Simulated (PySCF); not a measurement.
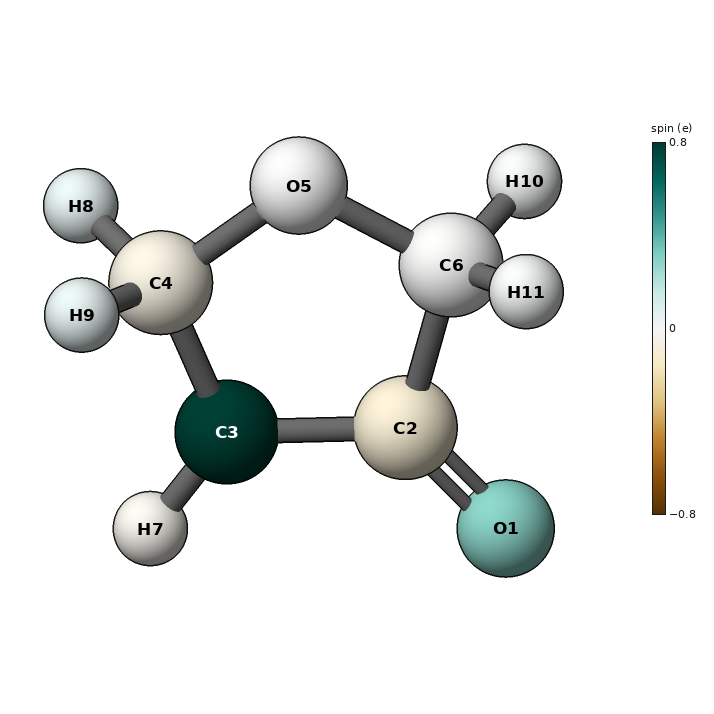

Atoms are coloured by their Mulliken spin populations. The species is neutral and a spin doublet. The computed structure is the end point of a GFN2-xTB optimisation. No frequency run is at hand to confirm it as a minimum. Properties computed with UKS B3LYP, pcH-1 on C H O, non-relativistic (PySCF 2.14.0).

Give the Mulliken spin populations atom by atom.

| atom | value (e) |
| --- | --- |
| O1 | 0.30 |
| C2 | −0.11 |
| C3 | 0.79 |
| C4 | −0.07 |
| O5 | 0.00 |
| C6 | 0.00 |
| H7 | −0.03 |
| H8 | 0.06 |
| H9 | 0.05 |
| H10 | 0.01 |
| H11 | 0.01 |

Mulliken values depend strongly on the basis set.

The PySCF run behind this (11 atoms in its input) took 28 s of wall time on one thread (processor not recorded).
